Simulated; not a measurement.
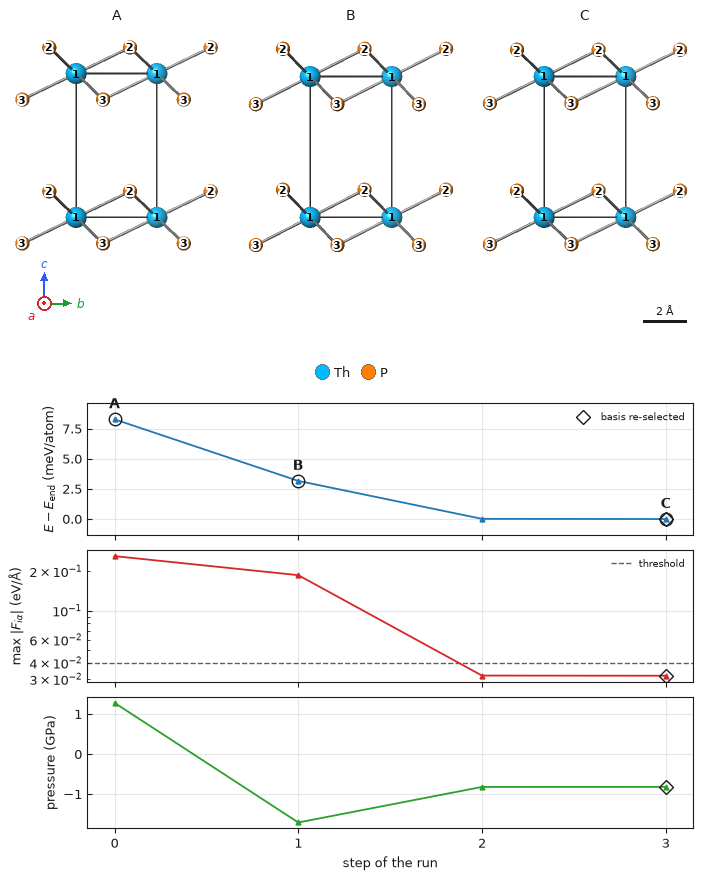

Frames of a relaxation of crystalline ThP2 (built on the CdI2 type) (coarse preliminary run), marked on the history of the run. A ball-and-stick model of the cell of the calculation, seen along the a axis.

Case: volume 36.332 Å^3/atom.

Method: DFT PBEsol, scalar-relativistic, plane waves, PAW. Set-up: plane-wave cutoff 420 eV; k-point mesh 6 × 6 × 4; occupations gaussian; smearing width 0.05 eV; no spin polarisation; cell relaxed at fixed volume; force threshold 0.04 eV/Å; at most 40 steps.

Describe the path.

Answer. The largest moves relative to the cell, 0.059 Å, are those of P2 and P3. P3 goes along −c. Th stays in place. The drawn cell changes at constant volume: a = b 4.336 → 4.381 Å (+1.1 %), c 6.696 → 6.557 Å (−2.1 %). Among the contacts that change: Th1–P2 2.781 → 2.819 Å. The space group stays P-3m1 (No. 164). After 2 accepted moves (3 points after the start) the energy has fallen by 8.3 meV per atom. The largest force component goes from 0.26 to 0.032 eV/Å. Pressure: 1.28 GPa at the start and −0.82 GPa at the end. The SCF was repeated once at an unchanged geometry on a basis and grid sized afresh for the cell, which shifted the energy by less than 0.05 meV per atom at most. The run took roughly 30 core-seconds on a shared host. Energy changes below include the shifts from bases selected anew. From step 0 to 1: P atoms move most (0.10 Å), energy −5.1 meV per atom. From step 1 to 3: P atoms move most (0.04 Å), energy −3.2 meV per atom.
